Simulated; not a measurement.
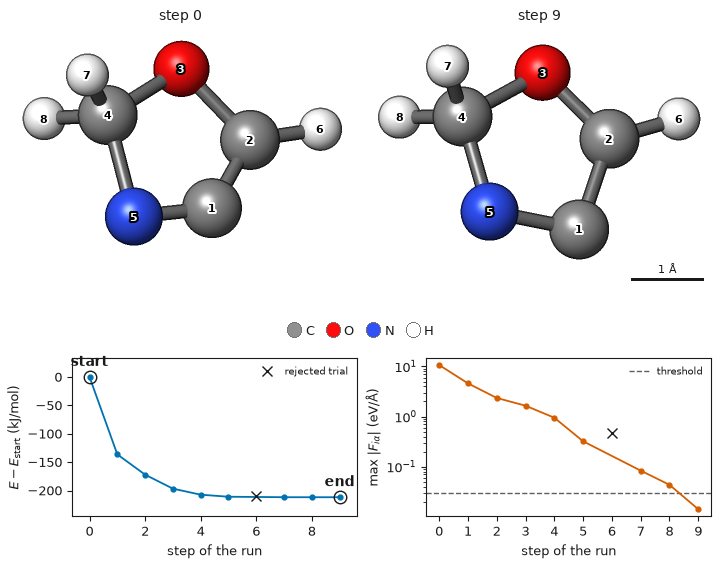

First and last geometry of a relaxation of C₃H₃NO (coarse preliminary run), with the history of the run. The picture is a ball-and-stick view, seen at a tilt.

The start comes from a force field.

Method: RKS PBE-D4/def2-SVP.

Input file:
```yaml
crystal:
  periodic: [false, false, false]
  atoms:
    - {symbol: C, position_ang: [-0.034500, 1.112000, -0.492000]}
    - {symbol: C, position_ang: [0.222800, 0.970700, 0.727400]}
    - {symbol: O, position_ang: [0.190800, -0.388000, 0.947000]}
    - {symbol: C, position_ang: [-0.070400, -0.834900, -0.386700]}
    - {symbol: N, position_ang: [-0.322000, 0.317400, -1.305900]}
    - {symbol: H, position_ang: [0.463400, 1.666000, 1.523800]}
    - {symbol: H, position_ang: [0.679800, -1.497600, -0.752500]}
    - {symbol: H, position_ang: [-1.037700, -1.402700, -0.316700]}
basis:
  gaussian: {orbitals: def2-SVP}
hamiltonian: {xc: pbe, dispersion: d4}
relax: {f_tol: 0.03, max_steps: 200}
```

### Did the run converge, and what did it change?

It converged. The atom that moves furthest after the best rigid fit is C1 (0.32 Å). Largest moves by element: C 0.32 Å, H 0.14 Å, N 0.08 Å, O 0.06 Å. Some distances before and after: C1–C4 1.950 → 2.265 Å, C1–C2 1.254 → 1.459 Å, C1–N5 1.173 → 1.338 Å, C4–N5 1.495 → 1.408 Å. Among the angles between lasting bonds that change: C2–C1–N5 130.4° → 103.6°, C1–N5–C4 93.1° → 111.1°, C1–C2–O3 105.2° → 115.1°. After 8 accepted moves (9 points after the start) the energy has fallen by 211.8 kJ/mol. The largest force component goes from 11 to 0.014 eV/Å. The line search rejected the trial step at point 6 of the run, counted from 0. The run took of the order of 40 core-seconds on a shared host.

Hardware used: 2 threads of Arm Neoverse V1. The machine was shared, and the program was a development build.
